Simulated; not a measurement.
## Run report: GaCl$_{3}$F, molecular dynamics (part 1 of 3)

GaCl$_{3}$F, multiplicity 2, computed with UKS PBE0-D4/def2-SVP.

It belongs to a series of runs on one base structure; here: dynamics from the highest image of the converged band. Figures and captions count atoms from 1; the log counts them from 0 in places.

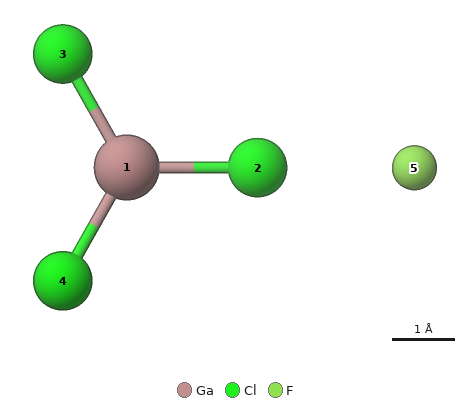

Fig. 1: The input geometry (ball-and-stick view, seen on its broad side; atoms are numbered from 1 in the order of the input). Sticks mark near contacts.

Input:
```yaml
crystal:
  periodic: [false, false, false]
  atoms:
    - { symbol: Ga, position_ang: [-0.053038, -0.003777, -0.03561] }
    - { symbol: Cl, position_ang: [0.067962, -0.006952, 2.089126] }
    - { symbol: Cl, position_ang: [1.720281, 0.177359, -1.178785] }
    - { symbol: Cl, position_ang: [-1.944192, -0.186029, -0.970827] }
    - { symbol: F, position_ang: [0.208987, 0.0194, 4.636096] }
magnetization:
  spin_polarized: true
  initial_magnetization: 1
basis:
  gaussian: { orbitals: def2-SVP }
hamiltonian:
  xc: pbe0
  dispersion: d4
md:
  timestep: 0.5
  n_steps: 200
  ensemble: nve
  temperature: 300.0
  initial_velocities: maxwell_boltzmann
  seed: 5057
```

Run on 4 threads of Arm Neoverse V1, 24 GiB of memory available, shared host.

Run as:
```bash
dft run input.yaml --threads 4 --pin off --max-ram 5120MiB --backend cpu --events-out ev --progress --plain --runs-dir out
```

Output:
```
Engine: dft, aarch64-unknown-linux-gnu
Functional definition: PBE0
  parameter a = 0.25
  parameter kappa = 0.804
  parameter beta = 0.06672455060314922
  exchange = (1 - a)*pbe_x(kappa = kappa, mu = beta*pi^2/3) + a*exact_x
  correlation = pbe_c(beta = beta)
977 factors; integrals over basis functions are off by at most 5.7e-4 eV
mean field evaluation 1: about -92610.9373 eV, gradient 3.9e1 eV
mean field evaluation 2: about -92258.5583 eV, gradient 1.3e2 eV
mean field evaluation 4: about -92612.9145 eV, gradient 3.0e1 eV
mean field evaluation 8: about -92621.4728 eV, gradient 6.8e0 eV
mean field evaluation 16: about -92621.6769 eV, gradient 3.6e-3 eV
mean field evaluation 32: about -92621.8234 eV, gradient 7.1e-4 eV
mean field -92621.82340559 eV, -3403.7892288286 hartree, gradient 5.4e-7 eV, S^2 0.751501; 4 other end points of the search recorded, 0 dependent functions left out
the calculation of the forces begins
reference -92621.82342973 eV, -3403.7892297157 hartree; 46, 45 occupied and 54, 55 virtual orbitals, 977 factors
md step     0: t =     0.00 fs  T =   300.0 K  F+E_penalty+E_count = -92621.96657402 eV  E_kin = 0.116334 eV  conserved = -92621.85024002 eV  (192 SCF iters)
these checks for a lower state are left out or cut short: starts, cluster_reference, orbital_swaps, neighbouring_geometries, increment
977 factors; integrals over basis functions are off by at most 5.7e-4 eV
mean field evaluation 64: about -92621.8233 eV, gradient 9.5e-6 eV
mean field -92621.82329015 eV, -3403.7892245863 hartree, gradient 9.5e-6 eV, S^2 0.751504; 0 other end points of the search recorded, 0 dependent functions left out
the calculation of the forces begins
reference -92621.82331428 eV, -3403.7892254731 hartree; 46, 45 occupied and 54, 55 virtual orbitals, 977 factors
md step     1: t =     0.50 fs  T =   299.7 K  F+E_penalty+E_count = -92621.96647148 eV  E_kin = 0.116232 eV  conserved = -92621.85023994 eV  (55 SCF iters)
[... from here on the SCF iterations and repeated set-up lines of each step are left out, up to the last step ...]
md step     2: t =     1.00 fs  T =   299.0 K  F+E_penalty+E_count = -92621.96618465 eV  E_kin = 0.115945 eV  conserved = -92621.85023975 eV  (55 SCF iters)
md step     3: t =     1.50 fs  T =   297.8 K  F+E_penalty+E_count = -92621.96571620 eV  E_kin = 0.115477 eV  conserved = -92621.85023952 eV  (54 SCF iters)
md step     4: t =     2.00 fs  T =   296.1 K  F+E_penalty+E_count = -92621.96507002 eV  E_kin = 0.114831 eV  conserved = -92621.85023918 eV  (54 SCF iters)
md step     5: t =     2.50 fs  T =   294.0 K  F+E_penalty+E_count = -92621.96425133 eV  E_kin = 0.114013 eV  conserved = -92621.85023877 eV  (54 SCF iters)
md step     6: t =     3.00 fs  T =   291.5 K  F+E_penalty+E_count = -92621.96326653 eV  E_kin = 0.113028 eV  conserved = -92621.85023828 eV  (54 SCF iters)
md step     7: t =     3.50 fs  T =   288.5 K  F+E_penalty+E_count = -92621.96212315 eV  E_kin = 0.111885 eV  conserved = -92621.85023771 eV  (54 SCF iters)
md step     8: t =     4.00 fs  T =   285.2 K  F+E_penalty+E_count = -92621.96082984 eV  E_kin = 0.110593 eV  conserved = -92621.85023710 eV  (53 SCF iters)
md step     9: t =     4.50 fs  T =   281.5 K  F+E_penalty+E_count = -92621.95939620 eV  E_kin = 0.109160 eV  conserved = -92621.85023643 eV  (55 SCF iters)
md step    10: t =     5.00 fs  T =   277.5 K  F+E_penalty+E_count = -92621.95783279 eV  E_kin = 0.107597 eV  conserved = -92621.85023573 eV  (54 SCF iters)
md step    11: t =     5.50 fs  T =   273.1 K  F+E_penalty+E_count = -92621.95615095 eV  E_kin = 0.105916 eV  conserved = -92621.85023496 eV  (54 SCF iters)
md step    12: t =     6.00 fs  T =   268.5 K  F+E_penalty+E_count = -92621.95436283 eV  E_kin = 0.104129 eV  conserved = -92621.85023415 eV  (55 SCF iters)
md step    13: t =     6.50 fs  T =   263.7 K  F+E_penalty+E_count = -92621.95248122 eV  E_kin = 0.102248 eV  conserved = -92621.85023331 eV  (54 SCF iters)
md step    14: t =     7.00 fs  T =   258.6 K  F+E_penalty+E_count = -92621.95051945 eV  E_kin = 0.100287 eV  conserved = -92621.85023244 eV  (56 SCF iters)
md step    15: t =     7.50 fs  T =   253.4 K  F+E_penalty+E_count = -92621.94849132 eV  E_kin = 0.098260 eV  conserved = -92621.85023155 eV  (93 SCF iters)
md step    16: t =     8.00 fs  T =   248.0 K  F+E_penalty+E_count = -92621.94641096 eV  E_kin = 0.096180 eV  conserved = -92621.85023064 eV  (93 SCF iters)
md step    17: t =     8.50 fs  T =   242.6 K  F+E_penalty+E_count = -92621.94429296 eV  E_kin = 0.094063 eV  conserved = -92621.85022992 eV  (89 SCF iters)
md step    18: t =     9.00 fs  T =   237.0 K  F+E_penalty+E_count = -92621.94215163 eV  E_kin = 0.091922 eV  conserved = -92621.85022918 eV  (92 SCF iters)
md step    19: t =     9.50 fs  T =   231.5 K  F+E_penalty+E_count = -92621.94000149 eV  E_kin = 0.089773 eV  conserved = -92621.85022841 eV  (91 SCF iters)
md step    20: t =    10.00 fs  T =   226.0 K  F+E_penalty+E_count = -92621.93785696 eV  E_kin = 0.087629 eV  conserved = -92621.85022751 eV  (91 SCF iters)
md step    21: t =    10.50 fs  T =   220.5 K  F+E_penalty+E_count = -92621.93573244 eV  E_kin = 0.085506 eV  conserved = -92621.85022663 eV  (93 SCF iters)
md step    22: t =    11.00 fs  T =   215.1 K  F+E_penalty+E_count = -92621.93364195 eV  E_kin = 0.083416 eV  conserved = -92621.85022578 eV  (92 SCF iters)
md step    23: t =    11.50 fs  T =   209.8 K  F+E_penalty+E_count = -92621.93159910 eV  E_kin = 0.081374 eV  conserved = -92621.85022496 eV  (91 SCF iters)
md step    24: t =    12.00 fs  T =   204.7 K  F+E_penalty+E_count = -92621.92961700 eV  E_kin = 0.079393 eV  conserved = -92621.85022418 eV  (92 SCF iters)
md step    25: t =    12.50 fs  T =   199.8 K  F+E_penalty+E_count = -92621.92770815 eV  E_kin = 0.077485 eV  conserved = -92621.85022340 eV  (89 SCF iters)
md step    26: t =    13.00 fs  T =   195.1 K  F+E_penalty+E_count = -92621.92588447 eV  E_kin = 0.075662 eV  conserved = -92621.85022271 eV  (91 SCF iters)
md step    27: t =    13.50 fs  T =   190.7 K  F+E_penalty+E_count = -92621.92415702 eV  E_kin = 0.073935 eV  conserved = -92621.85022207 eV  (89 SCF iters)
md step    28: t =    14.00 fs  T =   186.5 K  F+E_penalty+E_count = -92621.92253604 eV  E_kin = 0.072315 eV  conserved = -92621.85022149 eV  (90 SCF iters)
md step    29: t =    14.50 fs  T =   182.6 K  F+E_penalty+E_count = -92621.92103087 eV  E_kin = 0.070810 eV  conserved = -92621.85022097 eV  (92 SCF iters)
md step    30: t =    15.00 fs  T =   179.0 K  F+E_penalty+E_count = -92621.91964984 eV  E_kin = 0.069429 eV  conserved = -92621.85022052 eV  (90 SCF iters)
md step    31: t =    15.50 fs  T =   175.8 K  F+E_penalty+E_count = -92621.91840027 eV  E_kin = 0.068180 eV  conserved = -92621.85022013 eV  (53 SCF iters)
md step    32: t =    16.00 fs  T =   173.0 K  F+E_penalty+E_count = -92621.91728837 eV  E_kin = 0.067069 eV  conserved = -92621.85021982 eV  (53 SCF iters)
md step    33: t =    16.50 fs  T =   170.5 K  F+E_penalty+E_count = -92621.91631923 eV  E_kin = 0.066100 eV  conserved = -92621.85021958 eV  (52 SCF iters)
md step    34: t =    17.00 fs  T =   168.3 K  F+E_penalty+E_count = -92621.91549678 eV  E_kin = 0.065277 eV  conserved = -92621.85021941 eV  (54 SCF iters)
md step    35: t =    17.50 fs  T =   166.6 K  F+E_penalty+E_count = -92621.91482375 eV  E_kin = 0.064604 eV  conserved = -92621.85021932 eV  (53 SCF iters)
md step    36: t =    18.00 fs  T =   165.3 K  F+E_penalty+E_count = -92621.91430170 eV  E_kin = 0.064082 eV  conserved = -92621.85021930 eV  (55 SCF iters)
md step    37: t =    18.50 fs  T =   164.3 K  F+E_penalty+E_count = -92621.91393097 eV  E_kin = 0.063712 eV  conserved = -92621.85021936 eV  (54 SCF iters)
md step    38: t =    19.00 fs  T =   163.7 K  F+E_penalty+E_count = -92621.91371069 eV  E_kin = 0.063491 eV  conserved = -92621.85021949 eV  (53 SCF iters)
md step    39: t =    19.50 fs  T =   163.5 K  F+E_penalty+E_count = -92621.91363882 eV  E_kin = 0.063419 eV  conserved = -92621.85021970 eV  (55 SCF iters)
md step    40: t =    20.00 fs  T =   163.7 K  F+E_penalty+E_count = -92621.91371215 eV  E_kin = 0.063492 eV  conserved = -92621.85021995 eV  (53 SCF iters)
md step    41: t =    20.50 fs  T =   164.3 K  F+E_penalty+E_count = -92621.91392636 eV  E_kin = 0.063706 eV  conserved = -92621.85022025 eV  (52 SCF iters)
md step    42: t =    21.00 fs  T =   165.2 K  F+E_penalty+E_count = -92621.91427604 eV  E_kin = 0.064055 eV  conserved = -92621.85022062 eV  (55 SCF iters)
md step    43: t =    21.50 fs  T =   166.4 K  F+E_penalty+E_count = -92621.91475478 eV  E_kin = 0.064534 eV  conserved = -92621.85022109 eV  (51 SCF iters)
md step    44: t =    22.00 fs  T =   168.0 K  F+E_penalty+E_count = -92621.91535510 eV  E_kin = 0.065133 eV  conserved = -92621.85022162 eV  (53 SCF iters)
md step    45: t =    22.50 fs  T =   169.8 K  F+E_penalty+E_count = -92621.91606863 eV  E_kin = 0.065846 eV  conserved = -92621.85022220 eV  (53 SCF iters)
md step    46: t =    23.00 fs  T =   171.9 K  F+E_penalty+E_count = -92621.91688616 eV  E_kin = 0.066663 eV  conserved = -92621.85022282 eV  (50 SCF iters)
md step    47: t =    23.50 fs  T =   174.3 K  F+E_penalty+E_count = -92621.91779769 eV  E_kin = 0.067574 eV  conserved = -92621.85022350 eV  (51 SCF iters)
md step    48: t =    24.00 fs  T =   176.8 K  F+E_penalty+E_count = -92621.91879252 eV  E_kin = 0.068568 eV  conserved = -92621.85022421 eV  (69 SCF iters)
md step    49: t =    24.50 fs  T =   179.6 K  F+E_penalty+E_count = -92621.91985917 eV  E_kin = 0.069634 eV  conserved = -92621.85022481 eV  (50 SCF iters)
md step    50: t =    25.00 fs  T =   182.5 K  F+E_penalty+E_count = -92621.92098610 eV  E_kin = 0.070760 eV  conserved = -92621.85022562 eV  (51 SCF iters)
md step    51: t =    25.50 fs  T =   185.5 K  F+E_penalty+E_count = -92621.92216080 eV  E_kin = 0.071934 eV  conserved = -92621.85022641 eV  (50 SCF iters)
md step    52: t =    26.00 fs  T =   188.6 K  F+E_penalty+E_count = -92621.92337061 eV  E_kin = 0.073143 eV  conserved = -92621.85022721 eV  (49 SCF iters)
md step    53: t =    26.50 fs  T =   191.8 K  F+E_penalty+E_count = -92621.92460265 eV  E_kin = 0.074375 eV  conserved = -92621.85022803 eV  (52 SCF iters)
md step    54: t =    27.00 fs  T =   195.0 K  F+E_penalty+E_count = -92621.92584379 eV  E_kin = 0.075615 eV  conserved = -92621.85022886 eV  (51 SCF iters)
md step    55: t =    27.50 fs  T =   198.2 K  F+E_penalty+E_count = -92621.92708085 eV  E_kin = 0.076851 eV  conserved = -92621.85022969 eV  (50 SCF iters)
md step    56: t =    28.00 fs  T =   201.3 K  F+E_penalty+E_count = -92621.92830054 eV  E_kin = 0.078070 eV  conserved = -92621.85023039 eV  (50 SCF iters)
md step    57: t =    28.50 fs  T =   204.4 K  F+E_penalty+E_count = -92621.92949004 eV  E_kin = 0.079259 eV  conserved = -92621.85023120 eV  (49 SCF iters)
md step    58: t =    29.00 fs  T =   207.3 K  F+E_penalty+E_count = -92621.93063618 eV  E_kin = 0.080404 eV  conserved = -92621.85023182 eV  (113 SCF iters)
md step    59: t =    29.50 fs  T =   210.2 K  F+E_penalty+E_count = -92621.93172651 eV  E_kin = 0.081494 eV  conserved = -92621.85023240 eV  (51 SCF iters)
md step    60: t =    30.00 fs  T =   212.8 K  F+E_penalty+E_count = -92621.93274907 eV  E_kin = 0.082516 eV  conserved = -92621.85023318 eV  (49 SCF iters)
md step    61: t =    30.50 fs  T =   215.2 K  F+E_penalty+E_count = -92621.93369183 eV  E_kin = 0.083458 eV  conserved = -92621.85023390 eV  (50 SCF iters)
md step    62: t =    31.00 fs  T =   217.4 K  F+E_penalty+E_count = -92621.93454358 eV  E_kin = 0.084309 eV  conserved = -92621.85023457 eV  (50 SCF iters)
md step    63: t =    31.50 fs  T =   219.3 K  F+E_penalty+E_count = -92621.93529368 eV  E_kin = 0.085058 eV  conserved = -92621.85023520 eV  (50 SCF iters)
md step    64: t =    32.00 fs  T =   221.0 K  F+E_penalty+E_count = -92621.93593219 eV  E_kin = 0.085696 eV  conserved = -92621.85023579 eV  (49 SCF iters)
md step    65: t =    32.50 fs  T =   222.3 K  F+E_penalty+E_count = -92621.93644994 eV  E_kin = 0.086214 eV  conserved = -92621.85023636 eV  (51 SCF iters)
md step    66: t =    33.00 fs  T =   223.3 K  F+E_penalty+E_count = -92621.93683857 eV  E_kin = 0.086602 eV  conserved = -92621.85023695 eV  (50 SCF iters)
md step    67: t =    33.50 fs  T =   224.0 K  F+E_penalty+E_count = -92621.93709038 eV  E_kin = 0.086853 eV  conserved = -92621.85023738 eV  (48 SCF iters)
md step    68: t =    34.00 fs  T =   224.3 K  F+E_penalty+E_count = -92621.93719889 eV  E_kin = 0.086961 eV  conserved = -92621.85023774 eV  (49 SCF iters)
md step    69: t =    34.50 fs  T =   224.1 K  F+E_penalty+E_count = -92621.93715852 eV  E_kin = 0.086920 eV  conserved = -92621.85023807 eV  (49 SCF iters)
md step    70: t =    35.00 fs  T =   223.6 K  F+E_penalty+E_count = -92621.93696463 eV  E_kin = 0.086726 eV  conserved = -92621.85023830 eV  (49 SCF iters)
md step    71: t =    35.50 fs  T =   222.7 K  F+E_penalty+E_count = -92621.93661373 eV  E_kin = 0.086375 eV  conserved = -92621.85023847 eV  (50 SCF iters)
md step    72: t =    36.00 fs  T =   221.4 K  F+E_penalty+E_count = -92621.93610339 eV  E_kin = 0.085865 eV  conserved = -92621.85023857 eV  (50 SCF iters)
md step    73: t =    36.50 fs  T =   219.7 K  F+E_penalty+E_count = -92621.93543230 eV  E_kin = 0.085194 eV  conserved = -92621.85023858 eV  (49 SCF iters)
md step    74: t =    37.00 fs  T =   217.6 K  F+E_penalty+E_count = -92621.93460043 eV  E_kin = 0.084362 eV  conserved = -92621.85023862 eV  (49 SCF iters)
md step    75: t =    37.50 fs  T =   215.0 K  F+E_penalty+E_count = -92621.93360861 eV  E_kin = 0.083370 eV  conserved = -92621.85023850 eV  (50 SCF iters)
md step    76: t =    38.00 fs  T =   212.0 K  F+E_penalty+E_count = -92621.93245912 eV  E_kin = 0.082221 eV  conserved = -92621.85023831 eV  (49 SCF iters)
md step    77: t =    38.50 fs  T =   208.7 K  F+E_penalty+E_count = -92621.93115532 eV  E_kin = 0.080917 eV  conserved = -92621.85023806 eV  (49 SCF iters)
md step    78: t =    39.00 fs  T =   204.9 K  F+E_penalty+E_count = -92621.92970173 eV  E_kin = 0.079464 eV  conserved = -92621.85023772 eV  (50 SCF iters)
md step    79: t =    39.50 fs  T =   200.8 K  F+E_penalty+E_count = -92621.92810404 eV  E_kin = 0.077867 eV  conserved = -92621.85023732 eV  (49 SCF iters)
md step    80: t =    40.00 fs  T =   196.3 K  F+E_penalty+E_count = -92621.92636905 eV  E_kin = 0.076132 eV  conserved = -92621.85023681 eV  (49 SCF iters)
md step    81: t =    40.50 fs  T =   191.5 K  F+E_penalty+E_count = -92621.92450476 eV  E_kin = 0.074268 eV  conserved = -92621.85023629 eV  (49 SCF iters)
md step    82: t =    41.00 fs  T =   186.4 K  F+E_penalty+E_count = -92621.92252011 eV  E_kin = 0.072284 eV  conserved = -92621.85023568 eV  (48 SCF iters)
md step    83: t =    41.50 fs  T =   181.0 K  F+E_penalty+E_count = -92621.92042512 eV  E_kin = 0.070190 eV  conserved = -92621.85023501 eV  (47 SCF iters)
md step    84: t =    42.00 fs  T =   175.3 K  F+E_penalty+E_count = -92621.91823079 eV  E_kin = 0.067997 eV  conserved = -92621.85023428 eV  (47 SCF iters)
md step    85: t =    42.50 fs  T =   169.5 K  F+E_penalty+E_count = -92621.91594901 eV  E_kin = 0.065716 eV  conserved = -92621.85023349 eV  (47 SCF iters)
md step    86: t =    43.00 fs  T =   163.4 K  F+E_penalty+E_count = -92621.91359267 eV  E_kin = 0.063360 eV  conserved = -92621.85023285 eV  (47 SCF iters)
md step    87: t =    43.50 fs  T =   157.2 K  F+E_penalty+E_count = -92621.91117506 eV  E_kin = 0.060943 eV  conserved = -92621.85023214 eV  (47 SCF iters)
md step    88: t =    44.00 fs  T =   150.8 K  F+E_penalty+E_count = -92621.90871015 eV  E_kin = 0.058479 eV  conserved = -92621.85023124 eV  (47 SCF iters)
md step    89: t =    44.50 fs  T =   144.4 K  F+E_penalty+E_count = -92621.90621296 eV  E_kin = 0.055983 eV  conserved = -92621.85023044 eV  (48 SCF iters)
```

Timing: the PBE0-D4/def2-SVP dynamics run behind this (5 atoms in its input) took 13 min of wall time on 4 threads of Arm Neoverse V1. The machine was shared with other jobs. The program was a development build.
